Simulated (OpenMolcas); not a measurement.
## Single-point calculation of AlHCl2 (part 2 of 2)

AlHCl2; HF/STO-3G, UHF (OpenMolcas 26.06). A bond length was changed on purpose from its optimised value.

Geometry of the input (Å):
```
Al -2.0673  0.0213  -0.0151
Cl 1.9719  -0.1826  0.0143
Cl -3.1152  1.7518  -0.0305
H  -2.8480  -1.2847  -0.0127
```

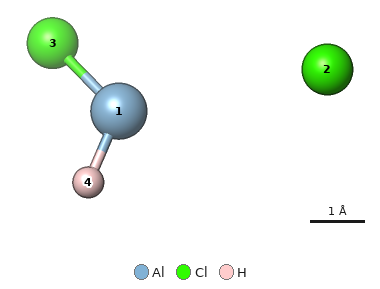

**Figure 1.** The structure as given in the input (ball-and-stick view, seen at a tilt; atoms are numbered from 1 in the order of the input). Sticks mark near contacts.

What the program printed, continued:
```
   1  -148.525376611  -844.419122407   571.782269420   0.00E+00    7.16E-01*   1.22E-01*    1.11E+01   1.32E+02   None         0.
   2  -145.884537967  -840.908901776   570.912887433   2.64E+00*   7.88E-01*   3.33E-01*    7.08E+00   1.32E+02   EDIIS        0.
   3  -148.684577428  -844.257134961   571.461081157  -2.80E+00*   3.41E-01*   4.32E-02*    2.66E+00   1.32E+02   EDIIS        0.
   4  -148.717759021  -844.011682170   571.182446773  -3.32E-02*   3.33E-01*   3.75E-02*    8.08E-01   1.32E+02   EDIIS        0.
   5  -148.732055434  -843.891388118   571.047856308  -1.43E-02*   2.15E-01*   2.58E-02*    6.17E-01   1.32E+02   EDIIS        0.
   6  -148.737763221  -843.815065288   570.965825691  -5.71E-03*   1.32E-01*   1.63E-02*    3.97E-01   1.32E+02   EDIIS        0.
   7  -148.739814372  -843.783901733   570.932610985  -2.05E-03*   5.41E-03*   2.29E-02*    2.43E-01   1.32E+02   c2DIIS       0.
   8  -148.740845159  -843.756765850   570.904444315  -1.03E-03*   4.73E-03*   5.30E-04*    4.92E-02   1.32E+02   QNRc2DIIS    0.
   9  -148.740849456  -843.759986345   570.907660513  -4.30E-06*   3.10E-03*   2.06E-04*    8.53E-03   1.32E+02   QNRc2DIIS    0.
  10  -148.740850358  -843.760109888   570.907783155  -9.01E-07*   2.16E-03*   1.20E-04*    5.77E-03   1.32E+02   QNRc2DIIS    0.
  11  -148.740850668  -843.759996581   570.907669537  -3.10E-07*   1.56E-03*   1.05E-04*    3.91E-03   1.32E+02   QNRc2DIIS    0.
  12  -148.740850792  -843.759962218   570.907635050  -1.25E-07*   1.31E-03*   1.05E-04*    2.66E-03   1.32E+02   QNRc2DIIS    0.
  13  -148.740850846  -843.759947003   570.907619781  -5.36E-08*   1.44E-03*   1.05E-04*    2.20E-03   1.32E+02   QNRc2DIIS    0.
  14  -148.740850991  -843.760016622   570.907689255  -1.45E-07*   8.02E-03*   1.05E-04*    2.23E-03   1.32E+02   QNRc2DIIS    0.
  15  -148.740851614  -843.760367630   570.908039640  -6.23E-07*   9.33E-03*   1.96E-04*    1.22E-02   1.32E+02   QNRc2DIIS    0.
  16  -148.740852314  -843.760657743   570.908329053  -6.99E-07*   2.50E-02*   2.61E-04*    1.40E-02   1.32E+02   QNRc2DIIS    0.
  17  -148.740852945  -843.761468277   570.909138956  -6.31E-07*   1.03E-02*   4.54E-04*    3.75E-02   1.32E+02   QNRc2DIIS    0.
  18  -148.740854676  -843.761615029   570.909283977  -1.73E-06*   5.11E-02*   4.31E-04*    1.53E-02   1.32E+02   QNRc2DIIS    0.
  19  -148.740839619  -843.760938432   570.908622437   1.51E-05*   1.85E+00*   9.79E-04*    7.78E-02   1.32E+02   QNRc2DIIS    0.
  20  -148.740818663  -843.776323297   570.924028258   2.10E-05*   7.81E-01*   1.04E-03*    2.54E+00   1.32E+02   QNRc2DIIS    0.
  21  -148.740784586  -843.757231687   570.904970725   3.41E-05*   5.20E-03*   1.49E-04*    1.12E+00   1.32E+02   QNRc2DIIS    0.
  22  -148.740784842  -843.757530993   570.905269776  -2.56E-07*   3.84E-03*   3.37E-05*    8.23E-03   1.32E+02   QNRc2DIIS    0.
  23  -148.740784864  -843.757454705   570.905193465  -2.21E-08*   8.47E-04*   3.31E-05*    6.03E-03   1.32E+02   QNRc2DIIS    0.
  24  -148.740784880  -843.757439260   570.905178005  -1.61E-08*   1.38E-03*   3.26E-05*    1.34E-03   1.32E+02   QNRc2DIIS    0.
  25  -148.740784891  -843.757413330   570.905152063  -1.14E-08*   1.11E-03*   3.20E-05*    2.17E-03   1.32E+02   QNRc2DIIS    0.
  26  -148.740784916  -843.757410080   570.905148788  -2.48E-08*   4.68E-03*   3.38E-05*    1.70E-03   1.32E+02   QNRc2DIIS    0.
  27  -148.740784953  -843.757388050   570.905126721  -3.74E-08*   4.10E-03*   6.96E-05*    7.19E-03   1.32E+02   QNRc2DIIS    0.
  28  -148.740785102  -843.757470912   570.905209434  -1.48E-07*   2.20E-02*   6.08E-05*    6.16E-03   1.32E+02   QNRc2DIIS    0.
  29  -148.740785438  -843.757921402   570.905659588  -3.36E-07*   2.04E-02*   1.96E-04*    3.30E-02   1.32E+02   QNRc2DIIS    0.
  30  -148.740786140  -843.758129932   570.905867416  -7.02E-07*   8.73E-01*   2.06E-04*    3.03E-02   1.32E+02   QNRc2DIIS    0.
  31  -148.740806250  -843.779108673   570.926826047  -2.01E-05*   1.28E-01*   1.61E-03*    1.11E+00   1.32E+02   QNRc2DIIS    0.
  32  -148.740838523  -843.787459557   570.935144658  -3.23E-05*   1.01E+00*   4.32E-04*    1.63E-01   1.32E+02   QNRc2DIIS    0.
  33  -148.740785924  -843.757922918   570.905660618   5.26E-05*   1.99E-02*   3.38E-05*    1.26E+00   1.32E+02   QNRc2DIIS    0.
  34  -148.740786697  -843.758316761   570.906053688  -7.73E-07*   1.78E+00*   3.48E-05*    2.95E-02   1.32E+02   QNRc2DIIS    0.
  35  -148.740784332  -843.772869573   570.920608865   2.36E-06*   1.33E-02*   1.38E-03*    2.47E+00   1.32E+02   QNRc2DIIS    0.
  36  -148.740799671  -843.771018145   570.918742098  -1.53E-05*   1.21E+00*   7.13E-04*    2.16E-02   1.32E+02   QNRc2DIIS    0.
  37  -148.740772151  -843.751137561   570.898889034   2.75E-05*   1.99E-01*   3.69E-04*    1.75E+00   1.32E+02   QNRc2DIIS    0.
  38  -148.740772972  -843.751310483   570.899061135  -8.21E-07*   2.28E-01*   1.31E-04*    3.19E-01   1.32E+02   QNRc2DIIS    0.
  39  -148.740773497  -843.751090191   570.898840318  -5.25E-07*   1.22E-01*   1.38E-04*    3.66E-01   1.32E+02   QNRc2DIIS    0.
  40  -148.740772984  -843.750810208   570.898560848   5.13E-07*   9.67E-03*   5.36E-05*    1.95E-01   1.32E+02   QNRc2DIIS    0.
  41  -148.740772948  -843.750638261   570.898388937   3.64E-08*   1.05E-02*   4.05E-05*    1.55E-02   1.32E+02   QNRc2DIIS    0.
  42  -148.740772976  -843.750837114   570.898587763  -2.81E-08*   1.92E-03*   3.46E-05*    1.68E-02   1.32E+02   QNRc2DIIS    0.
  43  -148.740772987  -843.750812050   570.898562688  -1.05E-08*   8.30E-03*   2.69E-05*    3.09E-03   1.32E+02   QNRc2DIIS    0.
  44  -148.740772910  -843.750814185   570.898564899   7.60E-08*   7.25E-03*   8.74E-05*    1.34E-02   1.32E+02   QNRc2DIIS    0.
  45  -148.740772986  -843.750846255   570.898596893  -7.55E-08*   1.94E-04*   3.31E-05*    1.17E-02   1.32E+02   QNRc2DIIS    0.
  46  -148.740772983  -843.750851188   570.898601829   2.80E-09*   1.12E-04*   3.40E-05*    3.10E-04   1.32E+02   QNRc2DIIS    0.
  47  -148.740772982  -843.750851804   570.898602447   1.44E-09*   3.04E-04*   3.44E-05*    1.73E-04   1.32E+02   QNRc2DIIS    0.
  48  -148.740772988  -843.750850516   570.898601152  -6.34E-09*   5.38E-04*   3.30E-05*    4.71E-04   1.32E+02   QNRc2DIIS    0.
  49  -148.740772979  -843.750845743   570.898596388   9.28E-09*   3.43E-04*   3.41E-05*    8.30E-04   1.32E+02   QNRc2DIIS    0.
  50  -148.740772984  -843.750845985   570.898596625  -5.45E-09*   1.98E-04*   3.26E-05*    5.33E-04   1.32E+02   QNRc2DIIS    0.
  51  -148.740772989  -843.750844725   570.898595360  -4.68E-09*   1.01E-03*   3.22E-05*    3.08E-04   1.32E+02   QNRc2DIIS    0.
  52  -148.740772972  -843.750829301   570.898579953   1.74E-08*   5.73E-05*   3.39E-05*    1.56E-03   1.32E+02   QNRc2DIIS    0.
  53  -148.740772973  -843.750813404   570.898564055  -1.22E-09*   7.07E-04*   3.18E-05*    9.81E-05   1.32E+02   QNRc2DIIS    0.
  54  -148.740772982  -843.750837146   570.898587788  -9.44E-09*   1.44E-03*   3.37E-05*    1.09E-03   1.32E+02   QNRc2DIIS    0.
  55  -148.740772962  -843.750793394   570.898544056   2.02E-08*   5.82E-03*   3.13E-05*    2.23E-03   1.32E+02   QNRc2DIIS    0.
  56  -148.740772880  -843.750647832   570.898398576   8.21E-08*   8.27E-02*   2.87E-05*    8.99E-03   1.32E+02   QNRc2DIIS    0.
  57  -148.740772313  -843.748734284   570.896485596   5.67E-07*   2.07E-04*   6.30E-06*    1.29E-01   1.32E+02   QNRc2DIIS    0.
  58  -148.740772313  -843.748675343   570.896426654  -5.83E-10*   2.04E-04*   3.26E-06*    3.45E-04   1.32E+02   QNRc2DIIS    0.
  59  -148.740772313  -843.748685288   570.896436599  -1.41E-10*   3.65E-05*   4.40E-07*    3.31E-04   1.32E+02   QNRc2DIIS    0.
  60  -148.740772313  -843.748685924   570.896437235  -4.09E-12    1.12E-05*   9.78E-08     5.89E-05   1.32E+02   QNRc2DIIS    0.
  61  -148.740772313  -843.748685814   570.896437125   6.82E-13*   1.19E-06    5.66E-08     1.80E-05   1.32E+02   QNRc2DIIS    0.
  62  -148.740772313  -843.748685998   570.896437309  -4.55E-13    6.88E-07    1.03E-08     1.92E-06   1.32E+02   QNRc2DIIS    0.

       Convergence after  62 Iterations
--

 *****************************************************************************************************************************
 *                                             SCF/KS-DFT Program, Final results                                             *
 *                                                       Final Results                                                       *
 *****************************************************************************************************************************

::    Total SCF energy                              -1148.7407723135
      One-electron energy                           -1843.7486859984
      Two-electron energy                             570.8964373090
      Nuclear repulsion energy                        124.1114763759
      Kinetic energy (interpolated)                  1130.0265698909
      Virial theorem                                    1.0165608517
      Total spin, S(S+1)                                0.9942094229
      Total spin, S                                     0.6154413579
      Max non-diagonal density matrix element           0.0000006692
      Max non-diagonal Fock matrix element              0.0000001528

      All orbitals with orbital energies smaller than  E(LUMO)+0.5 are printed

++    Molecular orbitals:
      -------------------

      Title: UHF orbitals (alpha)

      Molecular orbitals for symmetry species 1: a

          Orbital            1         2         3         4         5         6         7         8         9        10
          Energy         -103.7545 -103.5640  -57.7992  -10.4381  -10.2636   -7.8989   -7.8735   -7.8735   -7.7058   -7.7030
          Occ. No.          1.0000    1.0000    1.0000    1.0000    1.0000    1.0000    1.0000    1.0000    1.0000    1.0000

          Orbital           11        12        13        14        15        16        17        18        19        20
          Energy           -7.7020   -4.7314   -2.9628   -2.9607   -2.9484   -1.0519   -0.9523   -0.5281   -0.4654   -0.4601
          Occ. No.          1.0000    1.0000    1.0000    1.0000    1.0000    1.0000    1.0000    1.0000    1.0000    1.0000

          Orbital           21        22        23        24        25        26        27        28
          Energy           -0.4599   -0.3691   -0.3596   -0.3440    0.2376    0.3361    0.5337    0.6953
          Occ. No.          1.0000    1.0000    1.0000    1.0000    0.0000    0.0000    0.0000    0.0000

--

      All orbitals with orbital energies smaller than  E(LUMO)+0.5 are printed

++    Molecular orbitals:
      -------------------

      Title: UHF orbitals (beta)

      Molecular orbitals for symmetry species 1: a

          Orbital            1         2         3         4         5         6         7         8         9        10
          Energy         -103.7466 -103.5646  -57.8095  -10.4273  -10.2646   -7.8690   -7.8690   -7.8553   -7.7086   -7.7032
          Occ. No.          1.0000    1.0000    1.0000    1.0000    1.0000    1.0000    1.0000    1.0000    1.0000    1.0000

          Orbital           11        12        13        14        15        16        17        18        19        20
          Energy           -7.7031   -4.7516   -2.9824   -2.9691   -2.9683   -0.9606   -0.9302   -0.5144   -0.4266   -0.4265
          Occ. No.          1.0000    1.0000    1.0000    1.0000    1.0000    1.0000    1.0000    1.0000    1.0000    1.0000

          Orbital           21        22        23        24        25        26        27
          Energy           -0.4048   -0.3611   -0.3608   -0.2086    0.0449    0.2867    0.5033
          Occ. No.          1.0000    1.0000    1.0000    1.0000    0.0000    0.0000    0.0000

--

++    Molecular charges:
      ------------------

      Mulliken charges per centre and basis function type
      ---------------------------------------------------

                            AL1                     CL2                     CL3                     H4
                     alpha        beta       alpha        beta       alpha        beta       alpha        beta
      1s           2.4051      2.7787      3.0000      3.0000      2.9932      2.9945      0.5497      0.7116
      2px          1.0565      1.4701      1.9997      1.0388      1.9146      1.9605      0.0000      0.0000
      2pz          1.0285      1.0341      2.0000      2.0000      1.9715      1.9659      0.0000      0.0000
      2py          1.2213      1.2074      2.0000      1.9691      1.8599      1.8693      0.0000      0.0000
      Total        5.7115      6.4903      8.9997      8.0079      8.7391      8.7903      0.5497      0.7116
      Total             12.2018                 17.0076                 17.5294                  1.2613

      Charge            0.7982                 -0.0076                 -0.5294                 -0.2613

      Total electronic charge=   48.000000

      Total            charge=   -0.000000
--

++    Molecular orbitals:
      -------------------

      Title: Natural orbitals

      Molecular orbitals for symmetry species 1: a

          Orbital            1         2         3         4         5         6         7         8         9        10
          Energy         -103.7506 -103.5643  -57.8044  -10.4327  -10.2641   -7.8771   -7.8713   -7.8713   -7.7068   -7.7031
          Occ. No.          2.0000    2.0000    2.0000    2.0000    2.0000    2.0000    2.0000    2.0000    2.0000    2.0000

          Orbital           11        12        13        14        15        16        17        18        19        20
          Energy           -7.7028   -4.7407   -2.8946   -2.9001   -2.9644   -0.9908   -0.9411   -0.4398   -0.4127   -0.4430
          Occ. No.          2.0000    2.0000    2.0000    2.0000    2.0000    2.0000    2.0000    2.0000    2.0000    2.0000

          Orbital           21        22        23        24        25        26        27        28
          Energy           -0.4579   -0.4247   -0.4436   -0.1430   -0.0883    0.5975    0.3114    0.5767
          Occ. No.          1.9999    1.9999    1.9975    1.1056    0.8944    0.0025    0.0001    0.0001

--

++    Molecular properties:
      ---------------------

      Charge (e):
                      =   -0.0000
      Dipole Moment (debye):
      Origin of the operator (angstrom)=   -1.0072    0.5530   -0.0101
                   X=  2.6850E+00               Y= -2.3785E+00               Z=  2.8122E-02           Total=  3.5871E+00
      Quadrupole Moment (debye*angstrom):
      Origin of the operator (angstrom)=   -1.0072    0.5530   -0.0101
                  XX= -4.0271E+01              XY=  4.7647E+00              XZ= -8.8258E-02              YY= -3.9475E+01
                  YZ=  7.7538E-02              ZZ= -3.0890E+01
      In traceless form (debye*angstrom)
                  XX= -5.0888E+00              XY=  7.1470E+00              XZ= -1.3239E-01              YY= -3.8941E+00
                  YZ=  1.1631E-01              ZZ=  8.9829E+00
--

--- Stop Module: scf /rc=_RC_ALL_IS_WELL_ ---
--- Module scf spent 1 second ---

.##################.
.# Happy landing! #.
.##################.

    Timing: Wall=2.83 User=2.22 System=0.60
```

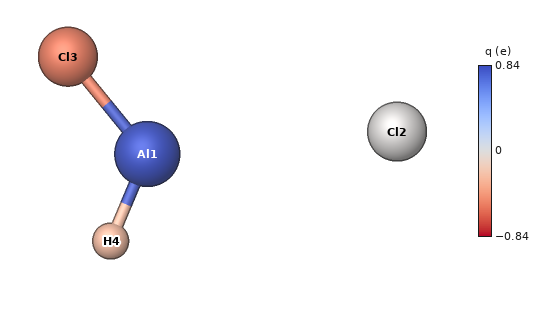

**Figure 2.** Mulliken charges, as the colour of each atom (ball-and-stick view, seen on its broad side; atoms are numbered from 1 in the order of the input). By element: Al +0.80, Cl −0.53 to −0.01 and H −0.26 e.

Summary:

- outcome: converged
- total energy: −1148.740772 hartree
- basis functions: 28
- ⟨S²⟩: 0.994
- HOMO: −5.68 eV
- LUMO: 1.22 eV
- dipole moment: 3.59 debye
- wall time: 3.3 s
- peak memory: 0.37 GiB

Remarks:

Also noted for this run: spin contamination. ⟨S²⟩ is 0.99 against 0.00 for a pure state: the solution is spin-contaminated.

Hardware: one thread of Arm Neoverse V1. The host was shared with other jobs.
